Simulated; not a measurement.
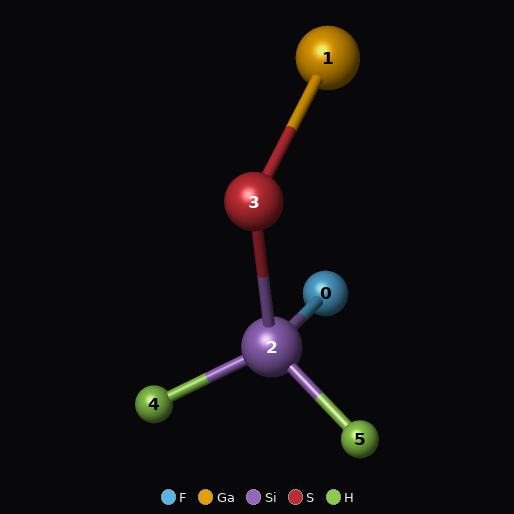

The picture shows the input geometry. Atoms are numbered from 0, in the order of the input.

Input:

```yaml
crystal:
  periodic: [false, false, false]
  atoms:
    - {symbol: F, position_ang: [0.086218, -1.266020, -0.727564]}
    - {symbol: Ga, position_ang: [-1.690152, -1.311035, 1.501460]}
    - {symbol: Si, position_ang: [0.418621, 0.285109, -0.383441]}
    - {symbol: S, position_ang: [-0.701339, 0.811244, 1.298337]}
    - {symbol: H, position_ang: [1.879242, 0.352599, -0.146990]}
    - {symbol: H, position_ang: [0.049412, 1.064103, -1.587901]}
basis:
  gaussian: {orbitals: "6-31G*"}
hamiltonian: {xc: {name: PBE}}
md: {timestep: 2 fs, n_steps: 20, ensemble: nve, temperature: 500, initial_velocities: maxwell_boltzmann, seed: 172}
```

It was started with:

```sh
dft run in.yaml --threads 2 --pin off --events-out ev --progress --plain --max-ram 4352MiB
```

Output (its end):

```
mean field -73816.03470429 eV, -2712.6892410771 hartree, gradient 1.8e-5 eV, S^2 0.000000; 1 other end points of the search recorded, 0 dependent functions left out
the calculation of the forces begins
reference -73816.03474646 eV, -2712.6892426271 hartree; 36, 36 occupied and 56, 56 virtual orbitals, 1020 factors
md step    20: t =    40.00 fs  T =   322.2 K  F+E_penalty+E_count = -73816.03470429 eV  E_kin = 0.166581 eV  conserved = -73815.86812356 eV  (27 SCF iters)
Total energy: -73816.03474646 eV, -2712.6892426271 hartree
Atom 0 at     0.208406    -1.273666    -0.676438 Å, force    -0.127753    -0.033416    -0.299839 eV/Å
Atom 1 at    -1.757968    -1.345942     1.524288 Å, force     0.378512     0.454858    -0.175166 eV/Å
Atom 2 at     0.422873     0.354199    -0.508052 Å, force    -0.645921     0.182879     0.691619 eV/Å
Atom 3 at    -0.623507     0.824527     1.337683 Å, force     0.101152    -0.331742    -0.607527 eV/Å
Atom 4 at     1.906909     0.529742    -0.330146 Å, force    -0.148341     0.185159    -0.206912 eV/Å
Atom 5 at    -0.184333     1.098109    -1.726845 Å, force     0.442351    -0.457738     0.597824 eV/Å
Dipole moment:    -0.131660    -0.258870    -0.088083 e Å
```

The run converged.

Run time: the run behind this (6 atoms in its input) needed 39 s of wall time on 2 threads of Arm Neoverse V1. The host was shared, and the program was a development build.
